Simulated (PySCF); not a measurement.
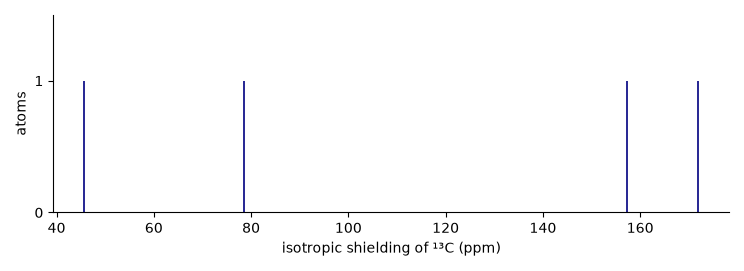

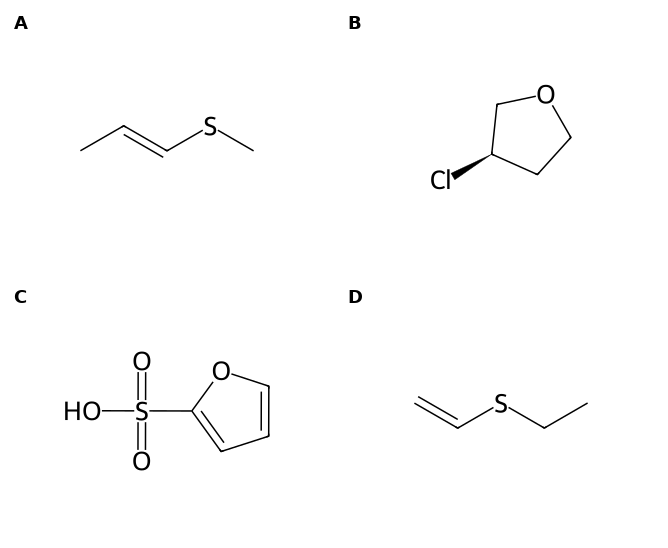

The sticks are computed shieldings of one of the molecules, for one fixed geometry (GFN2-xTB) with near-equal lines merged to their mean. Low shielding means a high chemical shift. Method: GIAO PBE0/pcSseg-1 NMR shielding, non-relativistic, gas phase (PySCF 2.14.0).

Match the spectrum to a structure.

D, `C=CSCC`. Its 4 C atoms give lines at 45.6, 78.6, 157.4, 172.0 ppm.

Run times: 4 timed runs behind this (PBE0/pcSseg-1 NMR shielding; inputs of 13 atoms) took 11 to 25 s of wall time each, on one thread (processor not recorded).
